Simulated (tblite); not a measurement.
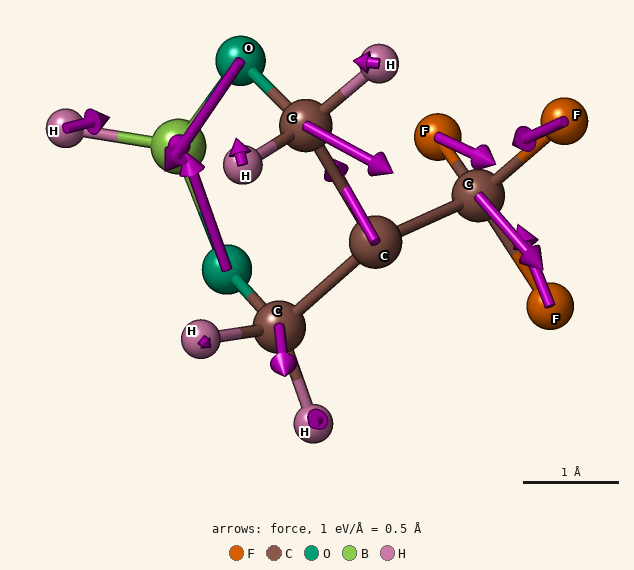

Starting geometry of C4H5BF3O2 (multiplicity 2) with the computed forces as purple arrows. Style: ball-and-stick. Shown at a tilt.

Computed with GFN2-xTB geometry optimisation, gas phase (tblite). 

Is this structure relaxed? If not, where do the atoms go?

It isn't relaxed: the largest force vector, on an O atom, is 3.28 eV/Å. The final displacements have little in common with the starting forces (cosine between the two patterns 0.13). The largest move after the best rigid fit is that of an H atom, 1.80 Å. By element the largest moves are H 1.80 Å, F 1.50 Å, B 1.09 Å, O 0.99 Å, C 0.69 Å. Some distances before and after: B–O 1.456 → 1.350 Å, C–F 1.420 → 1.344 Å, C–C 1.537 → 1.483 Å, C–F 1.394 → 1.343 Å. Among the angles between lasting bonds that change: B–O–C 106.7° → 121.9°, C–C–C 108.3° → 122.1°, C–C–C 108.1° → 118.7°. The energy falls by 196.8 kJ/mol in 104 geometry steps. The run took 0.68 s on 1 thread of Arm Neoverse V1, on a shared host.
